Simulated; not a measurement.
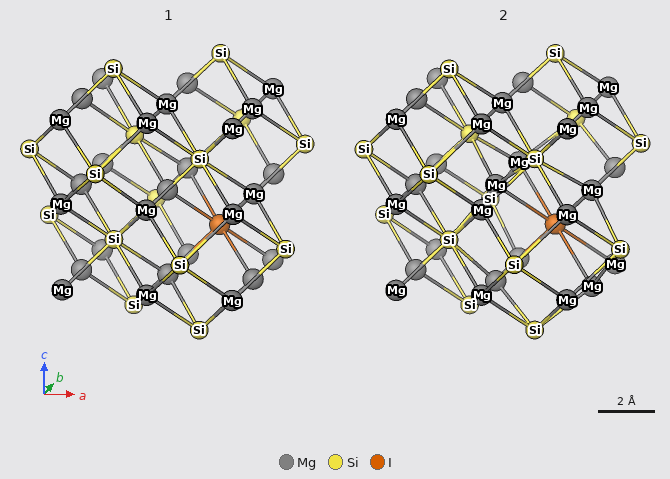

Two geometries of a defect cell of composition Mg64Si31I (cell charge +2), drawn at one scale. One is the start of a relaxation, the other its converged end. Style: ball-and-stick. Shown: the atoms within 5.8 Å of the atom that moves most (axes of the cell of the calculation (origin shifted)), slightly off an axis.

Computed with DFT, PBEsol, PAW, plane waves. Set-up: plane-wave cutoff 420 eV; k-point mesh 1 × 1 × 1; mesh shifted by (0.25, 0.25, 0.25); collinear spin; atoms relaxed in a fixed cell; force threshold 0.03 eV/Å; at most 80 steps.

Q: Which geometry has the lower energy?

A: Structure 2 is the relaxed one. After 4 geometry steps the energy has fallen by 2.892 eV per cell of the calculation. The largest force component goes from 1.4 to 0.019 eV/Å. The atom that moves furthest is a Mg atom (0.38 Å along [−1 −1 1]). Largest moves by element: Mg 0.38 Å, Si 0.06 Å, I 0.03 Å. The cell doesn't change. Among the contacts that change: I–Mg 2.693 → 3.086 Å, I–Mg 2.732 → 3.089 Å, I–Mg 2.769 → 3.084 Å, I–Mg 2.787 → 3.086 Å. Bond angles that change, for instance: Si–Mg–I 110.4° → 102.4°, Si–Mg–I 110.6° → 102.7°, Si–Mg–I 109.9° → 102.7°.

Limits of the set-up: the cell is charged, on a uniform background, and energies carry no finite-size correction.

Timing: the run behind this (96 atoms in its input, 3 SCF iterations) took 7.2 s on one NVIDIA GB200 GPU, with 8 threads of Arm Neoverse V2. The command was `dft run in.yaml --threads 8 --pin off --max-ram 118750MiB --runs-dir r --events-out ev --progress --plain --backend cuda --devices 0, --max-vram 170GiB`. The host was shared, so the time is rough. The program was a development build.
